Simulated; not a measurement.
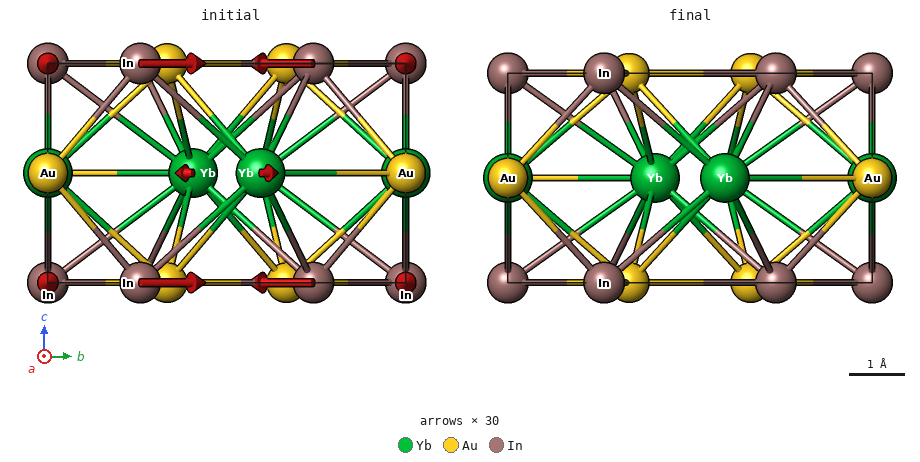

The structure of crystalline YbInAu (a generated structure, set up in P-62m) before (left) and after (right) a relaxation, at one scale. The red arrows give the displacements (the part carried along by the change of the cell is left out), 30 times their true length.

A ball-and-stick model of the cell of the calculation, seen along the a axis.

Theory: DFT PBEsol, scalar-relativistic, plane waves, PAW. Set-up: plane-wave cutoff 420 eV; k-point mesh 6 × 6 × 8; occupations gaussian; smearing width 0.05 eV; no spin polarisation; cell and atoms relaxed; force threshold 0.005 eV/Å; at most 80 steps.

Q: Describe what moved and what it gained.

A: Over 6 accepted moves (8 points after the start) the energy falls by 44.0 meV per cell of the calculation. The largest force component goes from 0.067 to 0.00033 eV/Å. Pressure: −0.34 GPa at the start and −0.01 GPa at the end. The line search rejected the trial step at point 2 of the run. The SCF was repeated once at an unchanged geometry on a basis and grid sized afresh for the cell, which shifted the energy by 0.5 meV per cell of the calculation at most. The largest moves relative to the cell, 0.048 Å, are those of In atoms. Largest moves by element: In 0.048 Å, Yb 0.013 Å. Au stays in place. Cell: a = b 7.616 → 7.751 Å (+1.8 %), c 4.039 → 3.859 Å (−4.5 %). Volume −1.0 %. Among the contacts that change: In–Yb 3.260 → 3.214 Å, Au–Yb 3.091 → 3.133 Å, Au–Yb 3.070 → 3.047 Å, Au–In 2.868 → 2.889 Å. The space group stays P-62m (No. 189). Cost: 3.3 min on 8 threads of Arm Neoverse V1, on a shared host, peak memory 1.4 GiB.

Limits of the set-up: 4f states are treated without a Hubbard U.
